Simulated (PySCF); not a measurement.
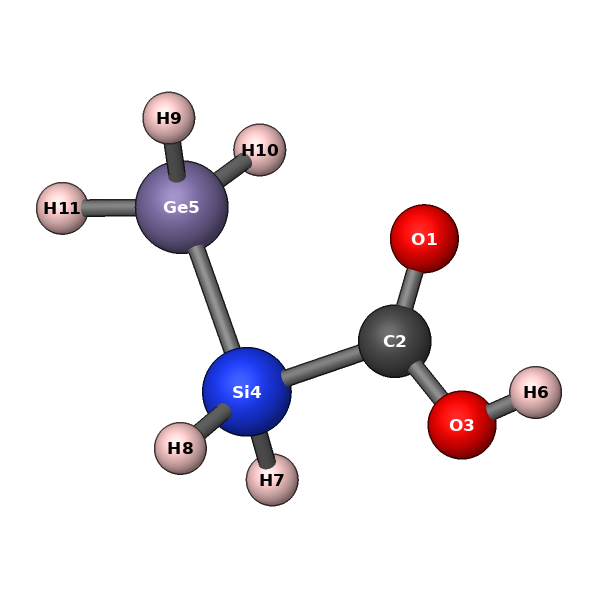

The questions are on isotropic NMR shieldings of the O atoms. Geometry: an end point of a reaction path computed with GFN2-xTB. Properties computed with GIAO PBE0/pcSseg-1 NMR shielding, non-relativistic, gas phase (PySCF 2.14.0).

Give the isotropic NMR shieldings of the O atoms atom by atom.

| atom | σ (ppm) |
| --- | --- |
| O1 | −199.4 |
| O3 | 99.2 |

Cost: the PBE0/pcSseg-1 NMR shielding run behind this (11 atoms in its input) needed 13 s of wall time on one thread of Arm Neoverse V1, with a peak memory of 0.84 GiB. The host was shared with other jobs, which can slow a run.
